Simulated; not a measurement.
Ta²⁺: atomic calculation

System: Ta²⁺ (Z = 73, 71 electrons) in the configuration [Xe] 4f14 5d2 6p1 (open shells shared over both j by 2j + 1).
Method: Dirac Kohn-Sham, PBE, spin-unpolarised, spherical densities, point nucleus (the in-house radial solver).

## Key numbers

```
                       quantity                      value
                        outcome                  converged
                   total energy        −15624.7968 hartree
                 kinetic energy         17544.2379 hartree
        electron–nucleus energy        −38923.2787 hartree
                 Hartree energy          6071.0079 hartree
    exchange–correlation energy        −316.763932 hartree
radius at density 0.001 e/bohr³                  4.38 bohr
                 SCF iterations                         15
                       hardware  1 CPU thread, shared host
```

## Input file
```
Z 73
configuration [Xe] 4f14 5d2 6p1 6s0 5f0
relativity Dirac
functional pbe,pbe
spin unpolarised
j_filling average
nucleus point
c 137.035999084
```

Energies in input and log are in hartree, lengths in bohr.

The run was one of a batch that the task file lists, launched with:
```bash
python <driver script> task.json out
```

## Log
```
1s1/2   1   2.0000       -2473.21111319
2s1/2   1   2.0000        -425.24105060
2p1/2   1   2.0000        -406.38564381
2p3/2   1   4.0000        -359.70219669
3s1/2   1   2.0000         -97.97320606
3p1/2   1   2.0000         -89.60429678
3p3/2   1   4.0000         -79.55384989
3d3/2   1   4.0000         -65.44520046
3d5/2   1   6.0000         -63.25639713
4s1/2   1   2.0000         -20.55773508
4p1/2   1   2.0000         -17.10919566
4p3/2   1   4.0000         -14.79548583
4d3/2   1   4.0000          -9.13483544
4d5/2   1   6.0000          -8.70988000
4f5/2   1   6.0000          -1.67795376
4f7/2   1   8.0000          -1.60502381
5s1/2   1   2.0000          -3.40574092
5p1/2   1   2.0000          -2.40293927
5p3/2   1   4.0000          -2.07597202
5d3/2   1   0.8000          -0.80310094
5d5/2   1   1.2000          -0.77451737
6p1/2   1   0.3333          -0.54690521
6p3/2   1   0.6667          -0.50711083
6s1/2   1   0.0000          -0.74977156
5f5/2   1   0.0000          -0.19149486
5f7/2   1   0.0000          -0.19123837
Etot -15624.79681649025
Ekin 17544.237903433175
Encl -38923.27865049439
Eh 6071.007863051223
Exc -316.76393248026005
err 1.3258580676832322e-08
it 15
```

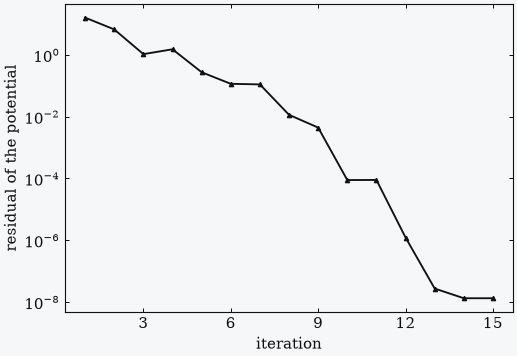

**Figure 1.** Convergence: residual of the potential against the iteration. The residual falls almost steadily, with no more than small rises or pauses. It goes from 16 to 1.3×10⁻⁸ in 15 steps.

## Slater integrals of the outer shells (hartree)

```csv
integral,value
"F0(6p3/2,6p3/2)",0.2533
"F2(6p3/2,6p3/2)",0.1391
"F0(6p3/2,6p1/2)",0.2611
"F2(6p3/2,6p1/2)",0.1425
"G0(6p3/2,6p1/2)",0.2563
"G2(6p3/2,6p1/2)",0.1411
"F0(6p3/2,5d5/2)",0.3036
"F2(6p3/2,5d5/2)",0.1103
```

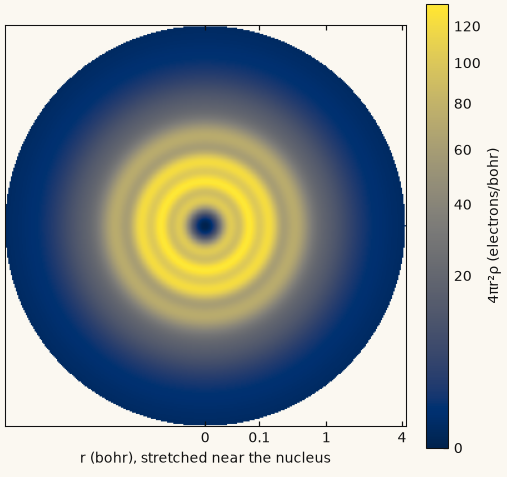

**Figure 2.** The radial density 4πr²ρ as a disc about the nucleus, with the radius drawn as r to the power 0.35. There are 4 maxima, at r = 0.0128, 0.0574, 0.160 and 0.427 bohr, parted by minima at 0.0248, 0.104 and 0.301 bohr, inside which lie 2.0, 11.1 and 29.8 electrons. The configuration has 6 principal shells, so not every shell has a maximum of its own.

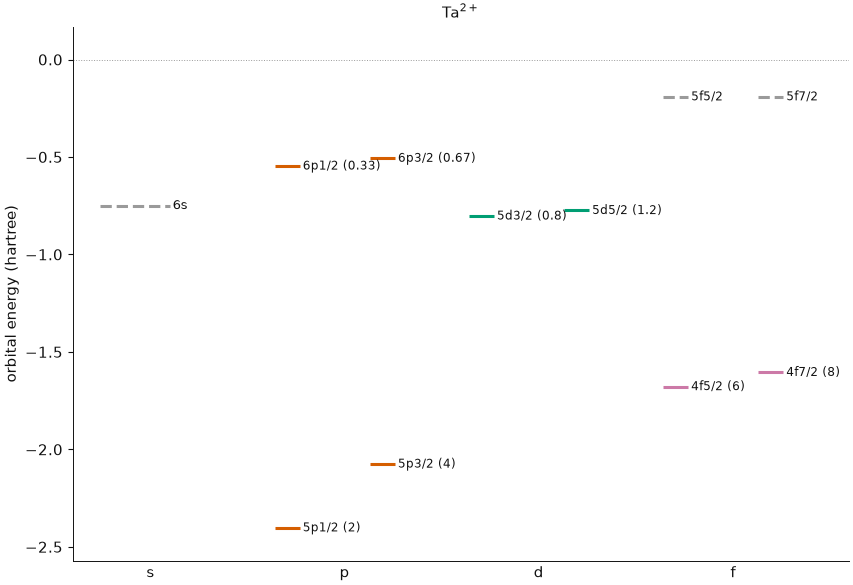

**Figure 3.** The outer levels are drawn by angular momentum (occupations in brackets, the lower j at the left of each column, empty levels dashed). The highest occupied level is 6p3/2 at −0.507 hartree. The highest 6 occupied levels, from the top down, are 6p3/2 (−0.507 hartree), 6p1/2 (−0.547 hartree), 5d5/2 (−0.775 hartree), 5d3/2 (−0.803 hartree), 4f7/2 (−1.61 hartree), 4f5/2 (−1.68 hartree). The lowest empty level drawn is 6s at −0.750 hartree, below the highest occupied one, so this filling isn't the aufbau one. Spin-orbit splittings: 5f 0.000256 hartree, 6p 0.0398 hartree, 5d 0.0286 hartree, 4f 0.0729 hartree. The order isn't aufbau: the empty 6s level lies under the highest occupied one.

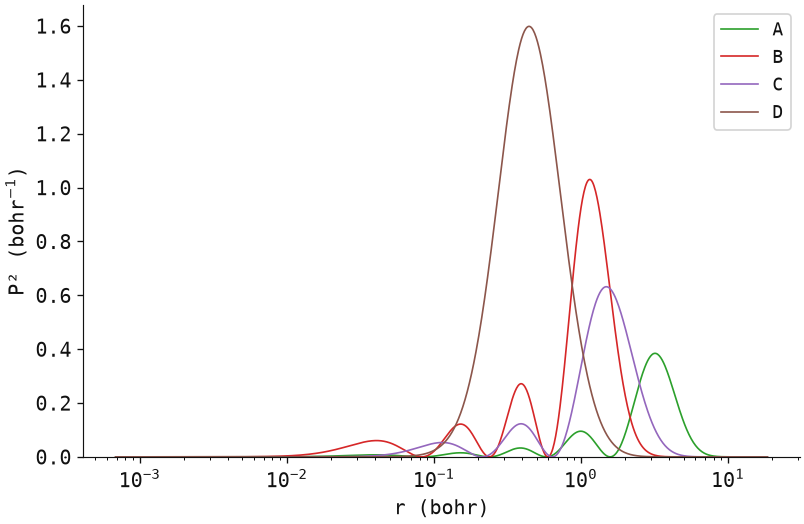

**Figure 4.** The radial probability densities P² (large components) of 5d3/2, 5p3/2, 6p3/2 and 4f7/2. A is 6p3/2; B is 5p3/2; C is 5d3/2; D is 4f7/2. 4f7/2: outer maximum at 0.444 bohr, ⟨r⟩ = 0.643 bohr, 0 nodes, eigenvalue −43.7 eV; 5p3/2: outer maximum at 1.15 bohr, ⟨r⟩ = 1.31 bohr, 3 nodes, eigenvalue −56.5 eV; 5d3/2: outer maximum at 1.49 bohr, ⟨r⟩ = 1.87 bohr, 2 nodes, eigenvalue −21.9 eV; 6p3/2: outer maximum at 3.19 bohr, ⟨r⟩ = 3.55 bohr, 4 nodes, eigenvalue −13.8 eV.

Timing: the run behind this took 0.2 s on one thread (processor not recorded).
